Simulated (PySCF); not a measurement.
# Run report: Rh$_{3}$O (charge +1), single-point calculation

The run: single-point calculation of Rh$_{3}$O, charge +1. Method and program: RKS-based PBE0, O def2-SVP, Rh def2-SVP with ECP28; non-relativistic Hamiltonian with a scalar-relativistic core potential; density fitting (PySCF 2.14.0).

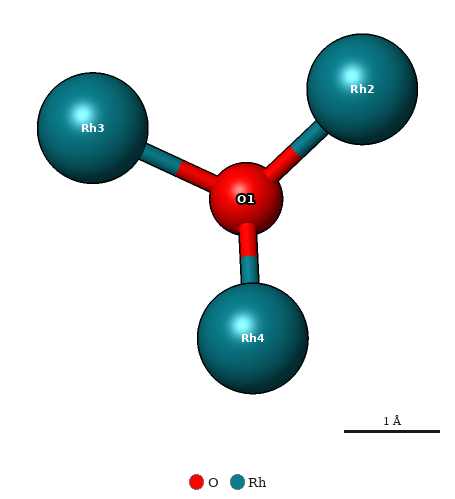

**Figure 1.** The input geometry (ball-and-stick view, seen at a tilt; atoms are numbered from 1 in the order of the input). Sticks mark near contacts. Bond lengths as drawn: O–Rh 1.80 Å.

**Key numbers**

| quantity | value |
| --- | --- |
| outcome | converged |
| SCF energy | −406.276669 hartree |
| hardware | 4 threads of Intel Xeon @ 2.50GHz (Skylake/Cascade Lake), 189 GiB of memory available, shared host |
| wall time | 11 s (CPU time 27 s) |
| peak memory | 0.4 GiB |

**Notes**

The run takes a singlet; with an open-shell metal another spin state may lie lower.

**Input**
```python
from pyscf import gto, scf, dft
mol = gto.M(atom='''
O     -0.000000    -0.000000    -0.629460
Rh     1.669600    -0.000000     0.032090
Rh    -0.834800     1.445920     0.032090
Rh    -0.834800    -1.445910     0.032090''',
    basis={'O': 'def2-SVP', 'Rh': 'def2-SVP'},
    ecp={'Rh': 'def2-SVP'},
    charge=1, spin=0)
mf = dft.RKS(mol, xc='PBE0')
mf.grids.atom_grid = (50, 194)
aux = {'O': 'def2-universal-JKFIT', 'Rh': 'def2-universal-JKFIT'}
mf = mf.density_fit(auxbasis=aux)
mf.conv_tol = 1e-08
mf.diis_space = 10
mf.max_cycle = 60
mf.init_guess = 'minao'
mf.verbose = 4
mf.kernel()
```

The script is an equivalent of the set-up of the self-consistent field. The run itself was carried out by a driver, which started from the orbitals of the step before it where there was one and computed the further properties.

Run as:
```bash
OMP_NUM_THREADS=4 python axn.py task.json out
```

**Log**
```
init E= -376.330720449168
  HOMO = -1.23862533085988  LUMO = -1.17754597112722  gap/eV = 1.66205
cycle= 1 E= -405.50649079096  delta_E= -29.2  |g|= 1.65  |ddm|= 4.87
cycle= 2 E= -400.290370461831  delta_E= 5.22  |g|= 4.58  |ddm|= 7.38
  HOMO = -0.445422803471077  LUMO = -0.375839823561204  gap/eV = 1.89345
cycle= 3 E= -406.248132952573  delta_E= -5.96  |g|= 0.338  |ddm|= 6.79
  HOMO = -0.379063285741646  LUMO = -0.323225548544439  gap/eV = 1.51942
cycle= 4 E= -406.172168827396  delta_E= 0.076  |g|=  0.7  |ddm|= 0.759
  HOMO = -0.367757982935012  LUMO = -0.307816898797903  gap/eV = 1.63108
cycle= 5 E= -406.141593013552  delta_E= 0.0306  |g|= 0.756  |ddm|= 1.06
  HOMO = -0.378409121729313  LUMO = -0.307027422567973  gap/eV = 1.94239
cycle= 6 E= -406.274934891279  delta_E= -0.133  |g|= 0.0857  |ddm|= 0.646
  HOMO = -0.381929607479941  LUMO = -0.310499172485486  gap/eV = 1.94372
cycle= 7 E= -406.267473320838  delta_E= 0.00746  |g|= 0.191  |ddm|= 0.215
  HOMO = -0.383853323063366  LUMO = -0.311605960812564  gap/eV = 1.96595
cycle= 8 E= -406.276456935254  delta_E= -0.00898  |g|= 0.0262  |ddm|= 0.179
  HOMO = -0.384705665936649  LUMO = -0.312123299337983  gap/eV = 1.97507
cycle= 9 E= -406.276636994866  delta_E= -0.00018  |g|= 0.005  |ddm|= 0.0305
  HOMO = -0.384980448602173  LUMO = -0.312166878133439  gap/eV = 1.98136
cycle= 10 E= -406.276657916476  delta_E= -2.09e-05  |g|= 0.00264  |ddm|= 0.0178
  HOMO = -0.385245324349318  LUMO = -0.31241021151968  gap/eV = 1.98194
cycle= 11 E= -406.276667542945  delta_E= -9.63e-06  |g|= 0.000721  |ddm|= 0.0177
  HOMO = -0.385247251466037  LUMO = -0.312425106876717  gap/eV = 1.98159
cycle= 12 E= -406.276668720249  delta_E= -1.18e-06  |g|= 0.000421  |ddm|= 0.00599
  HOMO = -0.385261960072615  LUMO = -0.31244722087294  gap/eV = 1.98139
cycle= 13 E= -406.276669035625  delta_E= -3.15e-07  |g|= 0.000226  |ddm|= 0.00272
  HOMO = -0.385276138683227  LUMO = -0.312477860101001  gap/eV = 1.98094
cycle= 14 E= -406.276669207599  delta_E= -1.72e-07  |g|= 7.78e-05  |ddm|= 0.00305
  HOMO = -0.38527594507341  LUMO = -0.312484725010037  gap/eV = 1.98075
cycle= 15 E= -406.276669218632  delta_E= -1.1e-08  |g|= 3.1e-05  |ddm|= 0.000766
  HOMO = -0.385276322220333  LUMO = -0.312486653609284  gap/eV = 1.98071
cycle= 16 E= -406.276669219455  delta_E= -8.22e-10  |g|= 7.88e-06  |ddm|= 0.000198
  HOMO = -0.385277200251936  LUMO = -0.312487490003797  gap/eV = 1.98071
```

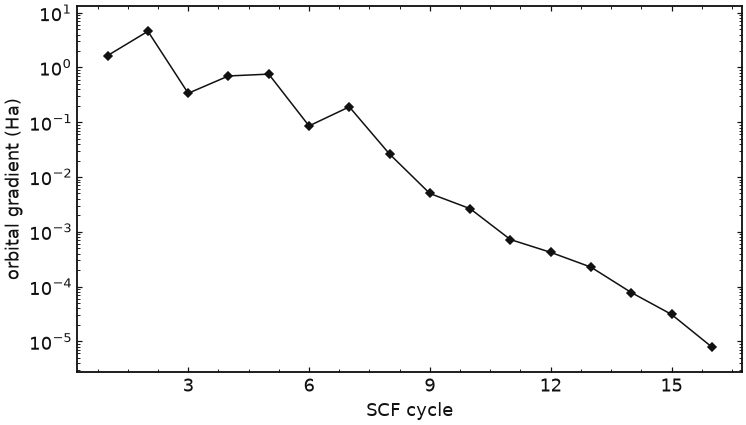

**Figure 2.** Convergence of the self-consistent field: orbital gradient against the SCF cycle. The residual falls unevenly and jumps up by a factor of two or more 3 times on the way down.

```
Extra cycle  E= -406.276669219034  delta_E= 4.21e-10  |g|= 4.34e-05  |ddm|= 4.89e-05
converged SCF energy = -406.276669219034
```
